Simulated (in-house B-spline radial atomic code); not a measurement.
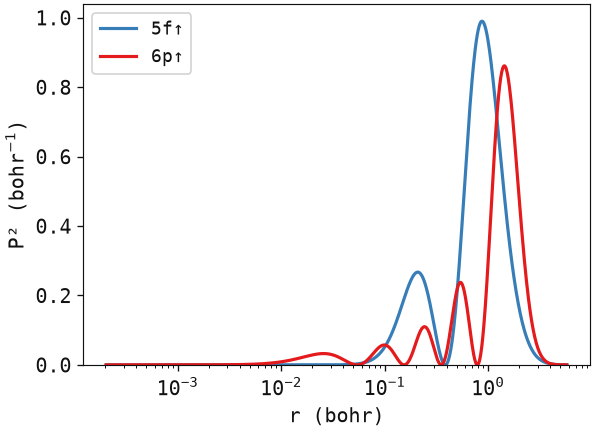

The Cf²⁺ ion in the configuration [Rn] 5f10 (high spin). Method: scalar-relativistic (spin-free one-electron X2C) revTPSS, spin-polarised, spherical fractional occupations, Fermi nucleus, basis-set limit; computed with an in-house B-spline radial code. Radial functions and radii carry no picture-change correction.

```
Z = 98
electrons = 96.0
configuration = [Rn] 5f10
hamiltonian = x2c
method = revtpss,revtpss
spin_polarised = True
nucleus = fermi
rms_radius = 5.843482606682491
mass_number = 251
atomic_mass = 251.079587171
speed_of_light = 137.035999084
```

The plot shows the radial probability densities P² of 5f up and 6p up.

> Describe it and give its main numbers.

5f up: outer maximum at 0.873 bohr, ⟨r⟩ = 1.17 bohr, 1 node, eigenvalue −19.0 eV; 6p up: outer maximum at 1.43 bohr, ⟨r⟩ = 1.63 bohr, 4 nodes, eigenvalue −39.6 eV.

The calculation behind this took 1 s of wall time on one thread (processor not recorded).
